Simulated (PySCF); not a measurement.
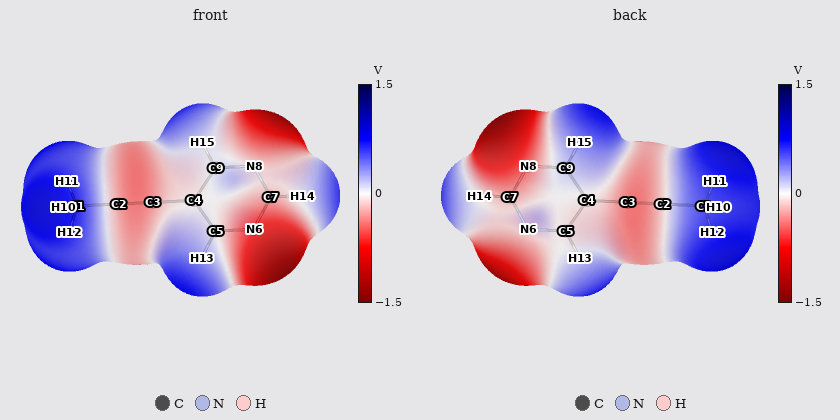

Figure. C$_{7}$H$_{6}$N$_{2}$ (SMILES CC#Cc1cncnc1). The molecular electrostatic potential painted on the density surface at 0.001 e/bohr³, seen from the front and from behind; the colour scale runs from red (negative) to blue (positive).

Geometry: GFN2-xTB.

All numbers below come from PySCF, PBE0/pcSseg-1, SCF density, gas phase, non-relativistic.

Input file:

```
{"job": {"kind": "nmr", "xc": "PBE0", "basis": "pcSseg-1"}, "charge": 0, "multiplicity": 1}
C     -3.465846     0.142064    -0.095335
C     -2.025250     0.084446    -0.058444
C     -0.823074     0.036192    -0.024289
C      0.584312    -0.021760     0.014272
C      1.285271    -1.231848    -0.047185
N      2.603278    -1.283069    -0.012521
C      3.246229    -0.132500     0.084032
N      2.696822     1.067570     0.152506
C      1.379088     1.125784     0.118137
H     -3.878320    -0.319285     0.802068
H     -3.798633     1.178359    -0.146553
H     -3.836947    -0.394394    -0.968476
H      0.765487    -2.178383    -0.125835
H      4.326925    -0.177349     0.110254
H      0.936244     2.112163     0.175458
```

Command:

```sh
OMP_NUM_THREADS=1 python probes_run.py task.json out
```

**Which sites attract a positive test charge, and which a negative one?**

A positive charge is drawn to the negative regions and a negative charge to the positive ones. The most negative region (about −1.4 V) lies over N6 and N8, the most positive (about +0.9 V) over H10, H11 and H12.

**What dipole moment does the calculation give?**

Its dipole moment is 3.41 D.

Run time: the PBE0/pcSseg-1 NMR shielding run behind this (15 atoms in its input) needed 25 s (wall time) on one thread of AMD EPYC 9R14, with a peak memory of 0.77 GiB. The host was shared, so the time is rough.
